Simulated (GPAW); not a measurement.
# Polarising Cl/Co(0001) with a field along the normal

The dipole of the cell at several fields, atoms fixed. What does the strongest field give, and what length does the slope stand for?

How it was computed: GPAW 26.7.0, plane waves (400 eV), PAW setups, PBE, 14×14 mesh, a dipole layer in the vacuum; geometry relaxed without an applied field with GPAW. The cell's area is 5.46 Å², and e/ε0 = 180.95 V Å.

Results, with one row withheld:

```
field (V/Å)  dipole (e Å)
       −0.2       −0.0483
       −0.1       −0.0156
      −0.05        0.0008
       0.05        0.0336
        0.1        0.0500
        0.2        0.0828
        0.3             ?
```

**Question.** What is the dipole at 0.3 V/Å?

Worked answer. A line through the 6 points has the slope α = 0.328 e Å per V/Å and the intercept p₀ = 0.0172 e Å (r.m.s. residual 2.7e−05). At 0.3 V/Å it gives p = 0.0172 + 0.328 × 0.3 = 0.1156 e Å; the run gives 0.1156 e Å, so the response stays linear to 0.1 % of the induced part. Dividing by ε0 and the area: α/(ε0 A) = 0.328 × 180.95 / 5.46 = 10.87 Å, against 8.12 Å between the outer nuclei.

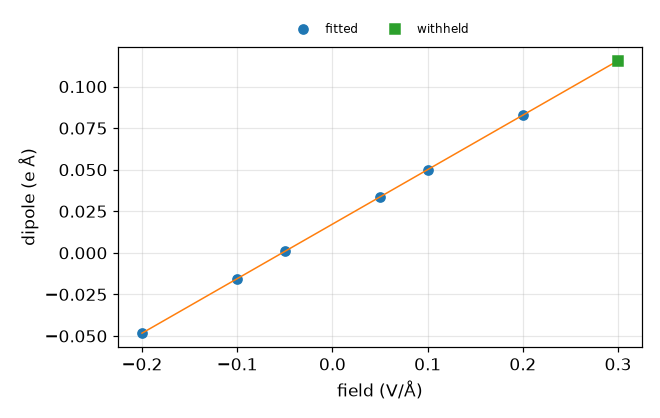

The line and the withheld run.

**Limits.** This is the electronic response alone; ions that move would add to it in polar layers. Spin-polarised runs started from parallel moments; another order may lie lower.

Measured cost of this study's runs, whether or not they are used above (GPAW, PBE, spin-polarised, Co4Cl, 5 atoms, k-mesh 14×14, cutoff 400 eV), all on 1 thread of Arm Neoverse V2, shared host:

| run | runs | wall time |
| --- | --- | --- |
| relaxation | 1 | 30 min |
| whole script | 8 | 3.6 to 20 min each |

[Logs are printed without paths, hosts, clocks, repeated set-up lines and the standing remarks that a program may print on its own settings, such as how far it seeks lower states.]
